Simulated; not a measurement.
Run report: WH$_{2}$Cl$_{2}$F$_{4}$, nudged elastic band (part 2 of 2)

Continued. System: WH$_{2}$Cl$_{2}$F$_{4}$. Method: RKS PBE-D4/def2-SVP. It belongs to a series of runs on one base structure; here: band between the two ends.

Geometry of the input (Å):
```
W  0.0875  -0.0053  -0.0653
F  0.3064  0.6765  1.6955
F  1.9304  -0.0308  -0.4082
F  0.2191  1.8038  -0.5302
F  -1.3999  -0.7913  0.7516
Cl 0.0993  -1.8512  -1.4625
H  -1.1029  0.3058  -1.2272
Cl 1.2694  -2.1838  1.8672
H  1.2238  -1.2244  2.7468
```

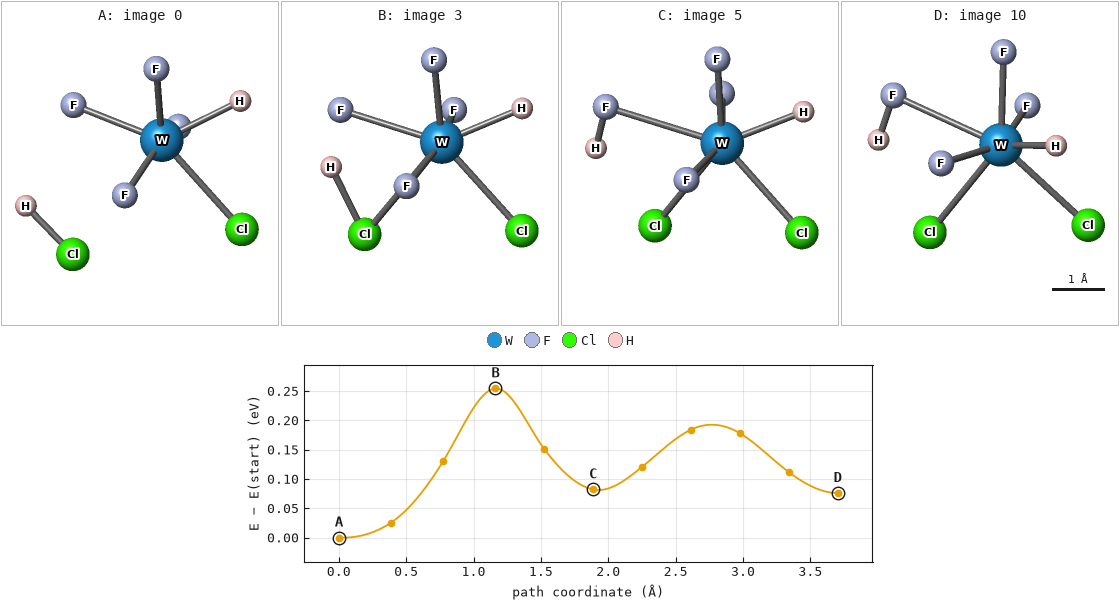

Images of the last band (counted from 0; ball-and-stick, seen at a tilt) above the energy along the path; the line is a cubic interpolation that uses the forces. The highest image is number 3, 0.255 eV above the start and 0.179 eV above the end (the climbing image); the end lies 0.076 eV above the start. The path is 3.70 Å long. The band converged in 24 iterations.

```
Total energy: -37741.47934532 eV, -1386.9737838470 hartree
Atom 0 at     0.163811    -0.198838    -0.005153 Å, force    -0.007393     0.012576     0.003832 eV/Å
Atom 1 at     0.677999     0.502764     1.897782 Å, force    -0.001626     0.012112     0.001329 eV/Å
Atom 2 at     1.962667    -0.035608    -0.484084 Å, force    -0.000584    -0.009316     0.006342 eV/Å
Atom 3 at     0.092890     1.657244    -0.234289 Å, force    -0.010850    -0.003858    -0.005763 eV/Å
Atom 4 at    -1.408449    -0.579840     0.923582 Å, force     0.011561    -0.000451    -0.001419 eV/Å
Atom 5 at     0.094367    -2.000884    -1.435709 Å, force     0.004897    -0.009375    -0.000644 eV/Å
Atom 6 at    -0.975074     0.094449    -1.206366 Å, force    -0.001895     0.015837    -0.002722 eV/Å
Atom 7 at     1.045781    -2.071116     1.704396 Å, force     0.002519    -0.003515     0.005188 eV/Å
Atom 8 at     0.979207    -0.668871     2.207642 Å, force     0.003369    -0.014012    -0.006144 eV/Å
Dipole moment:    -0.053215    -0.110341    -0.043600 e Å
this run last wrote the band of iteration 24 to [file]
```

### The last band as extended XYZ (Å, eV, eV/Å)
```
9
Properties=species:S:1:pos:R:3:forces:R:3 image=0 energy=-37741.73383
W     0.0875   -0.0053   -0.0653   -0.0045  -0.0078  -0.0052
F     0.3064    0.6765    1.6955   -0.0007  -0.0014   0.0035
F     1.9304   -0.0308   -0.4082    0.0036  -0.0012  -0.0036
F     0.2191    1.8038   -0.5302   -0.0008   0.0066  -0.0067
F    -1.3999   -0.7913    0.7516    0.0000  -0.0031   0.0001
Cl    0.0993   -1.8512   -1.4625    0.0038   0.0067   0.0124
H    -1.1029    0.3058   -1.2272    0.0036   0.0020   0.0079
Cl    1.2694   -2.1838    1.8672   -0.0002  -0.0032   0.0021
H     1.2238   -1.2244    2.7468   -0.0049   0.0013  -0.0105
9
Properties=species:S:1:pos:R:3:forces:R:3 image=1 energy=-37741.70824
W     0.1172   -0.0481   -0.0352   -0.0164   0.0290  -0.0157
F     0.4077    0.6151    1.7455   -0.0457   0.0274  -0.0263
F     1.9498   -0.0347   -0.4238   -0.0057  -0.0081   0.0043
F     0.1882    1.7789   -0.4332    0.0285   0.0191  -0.0504
F    -1.3857   -0.7723    0.8065    0.0037  -0.0286  -0.0173
Cl    0.1042   -1.8817   -1.4422   -0.0136   0.0118  -0.0074
H    -1.0620    0.2596   -1.2047   -0.0243   0.0288   0.0062
Cl    1.2167   -2.1726    1.8501    0.0354  -0.0191   0.0278
H     1.0972   -1.0448    2.5049    0.0380  -0.0601   0.0789
9
Properties=species:S:1:pos:R:3:forces:R:3 image=2 energy=-37741.60335
W     0.1461   -0.1116   -0.0064   -0.0254   0.0830  -0.0145
F     0.5413    0.5679    1.8015   -0.1074   0.0905  -0.1039
F     1.9615   -0.0320   -0.4536   -0.0077  -0.0205   0.0122
F     0.1252    1.7297   -0.3258    0.0425   0.0680  -0.1088
F    -1.3979   -0.6854    0.8727    0.0225  -0.0837  -0.0316
Cl    0.1044   -1.9403   -1.4220   -0.0312   0.0344   0.0317
H    -1.0043    0.1735   -1.2036   -0.0426   0.0705   0.0070
Cl    1.1283   -2.1172    1.7905    0.0778  -0.0465   0.1014
H     1.0287   -0.8851    2.3146    0.0714  -0.1957   0.1065
9
Properties=species:S:1:pos:R:3:forces:R:3 image=3 energy=-37741.47927
W     0.1638   -0.1988   -0.0052   -0.0074   0.0126   0.0038
F     0.6780    0.5028    1.8978   -0.0016   0.0121   0.0013
F     1.9627   -0.0356   -0.4841   -0.0006  -0.0093   0.0063
F     0.0929    1.6572   -0.2343   -0.0109  -0.0039  -0.0058
F    -1.4084   -0.5798    0.9236    0.0116  -0.0005  -0.0014
Cl    0.0944   -2.0009   -1.4357    0.0049  -0.0094  -0.0006
H    -0.9751    0.0944   -1.2064   -0.0019   0.0158  -0.0027
Cl    1.0458   -2.0711    1.7044    0.0025  -0.0035   0.0052
H     0.9792   -0.6689    2.2076    0.0034  -0.0140  -0.0061
9
Properties=species:S:1:pos:R:3:forces:R:3 image=4 energy=-37741.58264
W     0.1686   -0.2811   -0.0222   -0.0142  -0.0781  -0.0311
F     0.7819    0.5023    1.9929    0.0895  -0.0074   0.1025
F     1.9596   -0.0262   -0.4917   -0.0017   0.0260   0.0113
F     0.0555    1.5837   -0.1962   -0.0360  -0.0554   0.0603
F    -1.4106   -0.4675    0.9558    0.0127   0.0930   0.0242
Cl    0.1217   -2.0513   -1.4885    0.0310  -0.0255  -0.0685
H    -0.9740    0.0061   -1.2182    0.0048  -0.0814  -0.0227
Cl    0.9388   -2.0955    1.5737   -0.0868  -0.0426  -0.1304
H     0.9917   -0.4712    2.2622    0.0006   0.1714   0.0544
9
Properties=species:S:1:pos:R:3:forces:R:3 image=5 energy=-37741.65169
W     0.1514   -0.3401   -0.0370   -0.0083  -0.0081   0.0058
F     0.9118    0.5451    2.0131    0.0410   0.0245   0.0156
F     1.9401   -0.0148   -0.4861   -0.0116   0.0086   0.0048
F     0.0092    1.5201   -0.2256   -0.0287  -0.0130   0.0114
F    -1.3869   -0.3425    1.0288   -0.0036   0.0250  -0.0097
Cl    0.1977   -2.0468   -1.5842    0.0111  -0.0243  -0.0190
H    -1.0583   -0.1272   -1.1803    0.0102  -0.0095  -0.0120
Cl    0.8015   -2.1281    1.5021   -0.0290  -0.0331  -0.0441
H     1.0666   -0.3665    2.3371    0.0188   0.0299   0.0473
9
Properties=species:S:1:pos:R:3:forces:R:3 image=6 energy=-37741.61344
W     0.1546   -0.3185   -0.0320    0.0055  -0.0008  -0.0095
F     0.8675    0.5106    2.0827    0.0080   0.0145  -0.0176
F     1.9196    0.0528   -0.4943    0.0187  -0.0107   0.0013
F    -0.0658    1.5474   -0.0873    0.0372  -0.0073  -0.0319
F    -1.4399   -0.4294    0.9238    0.0113   0.0195   0.0140
Cl    0.1076   -2.0994   -1.5256    0.0917   0.0343  -0.0452
H    -0.8640   -0.0277   -1.3321   -0.1113  -0.0284   0.0696
Cl    0.8771   -2.1366    1.4569   -0.0467  -0.0098   0.0146
H     1.0764   -0.3999    2.3755   -0.0144  -0.0112   0.0046
9
Properties=species:S:1:pos:R:3:forces:R:3 image=7 energy=-37741.54979
W     0.1472   -0.3034   -0.0175    0.0112   0.0006  -0.0081
F     0.8126    0.4817    2.1309   -0.0028   0.0045  -0.0019
F     1.9045    0.0976   -0.4564    0.0086  -0.0051  -0.0078
F    -0.1465    1.5559   -0.0022    0.0281   0.0029  -0.0100
F    -1.4867   -0.4860    0.8427    0.0081   0.0083   0.0015
Cl   -0.0021   -2.1359   -1.4705    0.0546   0.0155  -0.0165
H    -0.6099    0.0574   -1.4715   -0.0763  -0.0131   0.0275
Cl    0.9587   -2.1353    1.4209   -0.0277  -0.0079   0.0141
H     1.0553   -0.4326    2.3916   -0.0038  -0.0057   0.0013
9
Properties=species:S:1:pos:R:3:forces:R:3 image=8 energy=-37741.55548
W     0.1252   -0.3058   -0.0093   -0.0098  -0.0071  -0.0046
F     0.7789    0.4662    2.1453   -0.0069   0.0025   0.0008
F     1.8892    0.1187   -0.4014   -0.0112   0.0071   0.0116
F    -0.2286    1.5422    0.0366   -0.0341  -0.0077   0.0123
F    -1.5251   -0.5160    0.8127   -0.0109  -0.0089   0.0017
Cl   -0.1533   -2.1496   -1.4256   -0.0674  -0.0069   0.0285
H    -0.3313    0.1161   -1.5682    0.0939   0.0171  -0.0330
Cl    1.0295   -2.1280    1.3859    0.0343   0.0044  -0.0112
H     1.0488   -0.4447    2.3918    0.0121  -0.0006  -0.0060
9
Properties=species:S:1:pos:R:3:forces:R:3 image=9 energy=-37741.62187
W     0.1111   -0.3197   -0.0155   -0.0090  -0.0093  -0.0044
F     0.7394    0.4519    2.1462   -0.0132   0.0006  -0.0047
F     1.8870    0.1512   -0.3283   -0.0048   0.0145   0.0298
F    -0.3145    1.5097    0.0410   -0.0443  -0.0172  -0.0017
F    -1.5374   -0.5422    0.8240   -0.0037  -0.0113   0.0138
Cl   -0.3405   -2.1314   -1.3957   -0.0982   0.0045   0.0215
H    -0.0695    0.1437   -1.6168    0.1200   0.0048  -0.0243
Cl    1.1047   -2.1187    1.3313    0.0430   0.0094  -0.0221
H     1.0529   -0.4452    2.3816    0.0102   0.0041  -0.0078
9
Properties=species:S:1:pos:R:3:forces:R:3 image=10 energy=-37741.65790
W     0.1163   -0.3411   -0.0295   -0.0099   0.0101  -0.0109
F     0.6861    0.4330    2.1624    0.0104  -0.0093   0.0214
F     1.8903    0.2237   -0.2332   -0.0075  -0.0070   0.0063
F    -0.3865    1.4652    0.0047   -0.0008   0.0060  -0.0091
F    -1.5143   -0.5622    0.8646    0.0058   0.0005  -0.0022
Cl   -0.5414   -2.0894   -1.3854   -0.0025   0.0012  -0.0057
H     0.1466    0.1203   -1.6422   -0.0039  -0.0013  -0.0050
Cl    1.1783   -2.1149    1.2382    0.0170  -0.0242   0.0012
H     1.0579   -0.4355    2.3883   -0.0086   0.0240   0.0037
```

### Key numbers

```json
{"quantity": "outcome", "value": "converged"}
{"quantity": "highest image above the start", "value": "0.255 eV"}
{"quantity": "highest image above the end", "value": "0.179 eV"}
{"quantity": "hardware", "value": "4 threads of Arm Neoverse V1, 24 GiB of memory available, shared host"}
{"quantity": "wall time", "value": "8 min (CPU time 30 min)"}
{"quantity": "peak memory", "value": "0.34 GiB"}
```

### Notes

Whether the highest image is a saddle point, and of what order, was not checked.
